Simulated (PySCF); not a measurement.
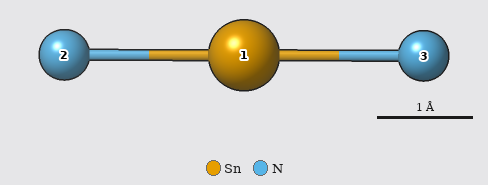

The input geometry (ball-and-stick view, seen on its broad side; atoms are numbered from 1 in the order of the input). Sticks mark near contacts. Bond lengths as drawn: N–Sn 1.89 Å.

## SnN₂: frequency calculation

- system: SnN₂
- method: UKS-based PBE0, Sn def2-TZVP with ECP28, N def2-TZVP; non-relativistic Hamiltonian with a scalar-relativistic core potential; density fitting (PySCF 2.14.0)

### Input
```python
from pyscf import gto, scf, dft
mol = gto.M(atom='''
Sn    -0.000000    -0.000000     0.000000
N     -0.000000     0.000000     1.891341
N      0.000000    -0.000000    -1.891341''',
    basis={'Sn': 'def2-TZVP', 'N': 'def2-TZVP'},
    ecp={'Sn': 'def2-TZVP'},
    charge=0, spin=0)
mf = dft.UKS(mol, xc='PBE0')
mf.grids.atom_grid = (75, 302)
aux = {'Sn': 'def2-universal-JKFIT', 'N': 'def2-universal-JKFIT'}
mf = mf.density_fit(auxbasis=aux)
mf.conv_tol = 1e-09
mf.diis_space = 10
mf.max_cycle = 60
mf.verbose = 4
mf.kernel()
```

The script is an equivalent of the set-up of the self-consistent field. The run itself was carried out by a driver, which started from the orbitals of the step before it where there was one and computed the further properties.

Machine: 2 threads of Arm Neoverse V2, 24 GiB of memory available, shared host.

Command:
```bash
OMP_NUM_THREADS=2 python axn.py task.json out
```

### Log
```
init E= -323.466889917193
  alpha nocc = 18  HOMO = -0.275258639334995  LUMO = -0.169838819805639
  beta  nocc = 18  HOMO = -0.275258639514735  LUMO = -0.169838819805639
  HOMO = -0.275258639335  LUMO = -0.169838819806  gap/eV = 2.86862
cycle= 1 E= -323.466889916634  delta_E= 5.6e-10  |g|= 3.34e-05  |ddm|= 2.11e-05
  alpha nocc = 18  HOMO = -0.275258897607921  LUMO = -0.169839464611147
  beta  nocc = 18  HOMO = -0.275258897224301  LUMO = -0.169839464611147
  HOMO = -0.275258897224  LUMO = -0.169839464611  gap/eV = 2.86861
cycle= 2 E= -323.466889893541  delta_E= 2.31e-08  |g|= 0.000213  |ddm|= 0.000133
  alpha nocc = 18  HOMO = -0.275258820912457  LUMO = -0.169839273275301
  beta  nocc = 18  HOMO = -0.27525882098789  LUMO = -0.169839273275301
  HOMO = -0.275258820912  LUMO = -0.169839273275  gap/eV = 2.86861
cycle= 3 E= -323.466889917217  delta_E= -2.37e-08  |g|= 2.69e-06  |ddm|= 0.000115
  alpha nocc = 18  HOMO = -0.275258722626656  LUMO = -0.169839024926215
  beta  nocc = 18  HOMO = -0.27525872269166  LUMO = -0.169839024926215
  HOMO = -0.275258722627  LUMO = -0.169839024926  gap/eV = 2.86862
cycle= 4 E= -323.466889917222  delta_E= -5.12e-12  |g|= 9.19e-07  |ddm|= 2.62e-06
  alpha nocc = 18  HOMO = -0.27525871465626  LUMO = -0.169839010476664
  beta  nocc = 18  HOMO = -0.275258714690937  LUMO = -0.169839010476664
  HOMO = -0.275258714656  LUMO = -0.169839010477  gap/eV = 2.86862
Extra cycle  E= -323.466889917229  delta_E= -7.05e-12  |g|= 1.31e-06  |ddm|= 3.52e-06
converged SCF energy = -323.466889917229  <S^2> = 1.1693725  2S+1 = 2.3827484
```

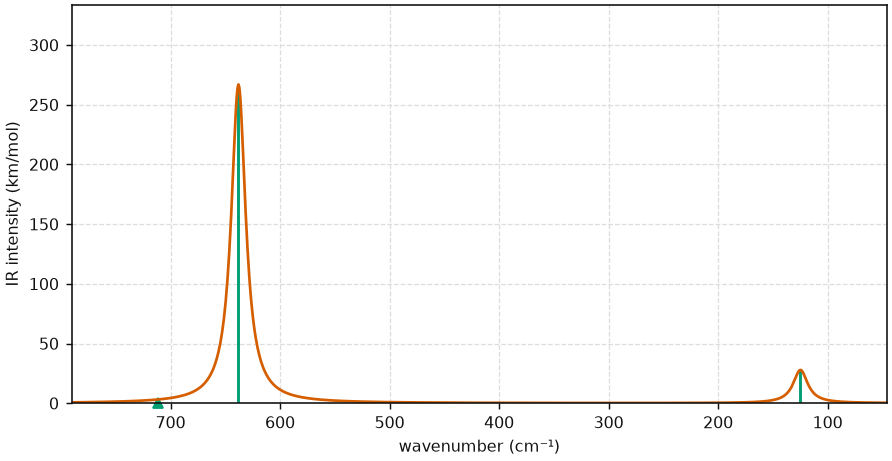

Harmonic infrared spectrum, unscaled: sticks (degenerate modes added up, dark ones marked on the axis) with a Lorentzian envelope of 16 cm⁻¹ full width, scaled to the tallest stick. 4 modes from 125 to 711 cm⁻¹, none imaginary. The strongest line is at 638 cm⁻¹ (267 km/mol). All modes, in cm⁻¹ (km/mol): 125 (13.9), 125 (13.9), 638 (267), 711 (0.0).

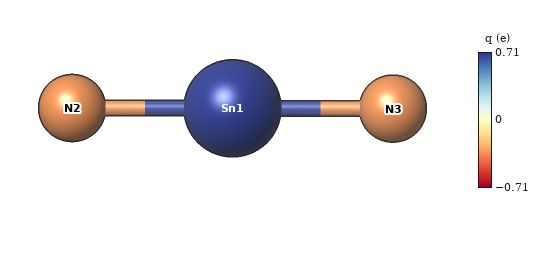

Mulliken charges, as the colour of each atom (ball-and-stick view, seen on its broad side; atoms are numbered from 1 in the order of the input). By element: Sn +0.68 and N −0.34 e.

### Key numbers

```tsv
quantity	value
outcome	converged
total energy	−323.466890 hartree
⟨S²⟩	1.169
HOMO	−7.49 eV
LUMO	−4.62 eV
zero-point energy	0.003643 hartree
dipole moment	0.00 D
wavenumbers, lowest and highest	125 and 711 cm⁻¹
wall time	30 s (CPU time 56 s)
peak memory	1.1 GiB
```

Checks after the run noted: the SCF density has lower symmetry than the nuclear frame; spin contamination. ⟨S²⟩ is 1.17 against 0.00 for a pure state: the solution is spin-contaminated.
